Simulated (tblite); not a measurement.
# Frequency calculation, with input and output: AlHCl2

- system: AlHCl2 (16603-84-2), SMILES [Cl][AlH][Cl]
- method: GFN2-xTB harmonic vibrations, gas phase (tblite 0.8.0)

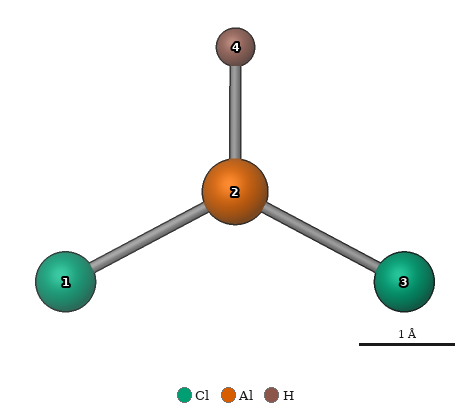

Fig. 1: The structure as given in the input (ball-and-stick view, seen on its broad side; atoms are numbered from 1 in the order of the input). Sticks mark near contacts. Bond lengths as drawn: Al–Cl 2.02 Å and Al–H 1.52 Å.

## Input file
```
{"job": {"kind": "ir", "xc": "GFN2-xTB", "basis": "xTB"}, "charge": 0, "multiplicity": 1}
Cl    -1.775118    -0.867280    -0.007609
Al     0.003857     0.096108    -0.012244
Cl     1.798826    -0.836801     0.000795
H     -0.007098     1.617519    -0.026650
```

The first line tells a small driver script what to run in tblite; the rest is the geometry in Å.

Machine: 1 CPU thread, shared host.

Command:
```bash
OMP_NUM_THREADS=1 python <driver script> task.json out
```

## What the program printed
```
mode    cm-1     km/mol
  1     128.4      5.39
  2     456.7     33.46
  3     483.6     17.20
  4     587.4    200.08
  5     650.0    275.27
  6    1902.9    176.00
ZPE 25.175  H(298)-E 38.973  G(298)-E -47.136 kJ/mol  S 288.81 J/(mol K)
```

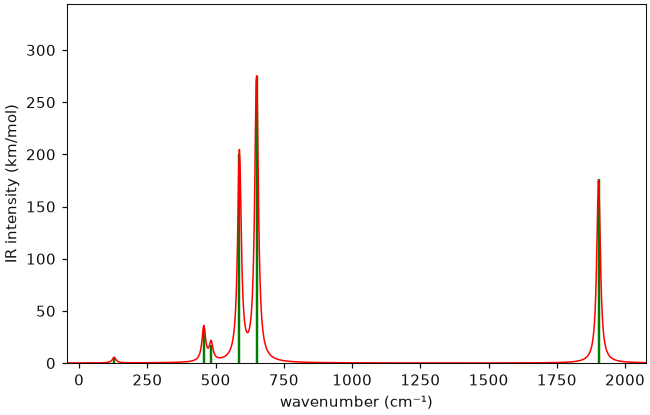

Fig. 2: Harmonic infrared spectrum, unscaled: sticks (degenerate modes added up, dark ones marked on the axis) with a Lorentzian envelope of 16 cm⁻¹ full width, scaled to the tallest stick. 6 modes from 128 to 1903 cm⁻¹, none imaginary. The strongest line is at 650 cm⁻¹ (275 km/mol). All modes, in cm⁻¹ (km/mol): 128 (5.4), 457 (33), 484 (17.2), 587 (200), 650 (275), 1903 (176).

## Results in brief

| quantity | value |
| --- | --- |
| outcome | converged |
| total energy | −294.5622 eV |
| zero-point energy | 6.0170 kcal/mol |
| peak memory | 0.19 GiB |

Timing: the GFN2-xTB harmonic vibrations run behind this (4 atoms in its input) took 0.2 s of wall time on one thread of Arm Neoverse N1. The machine was shared, so the time is rough.
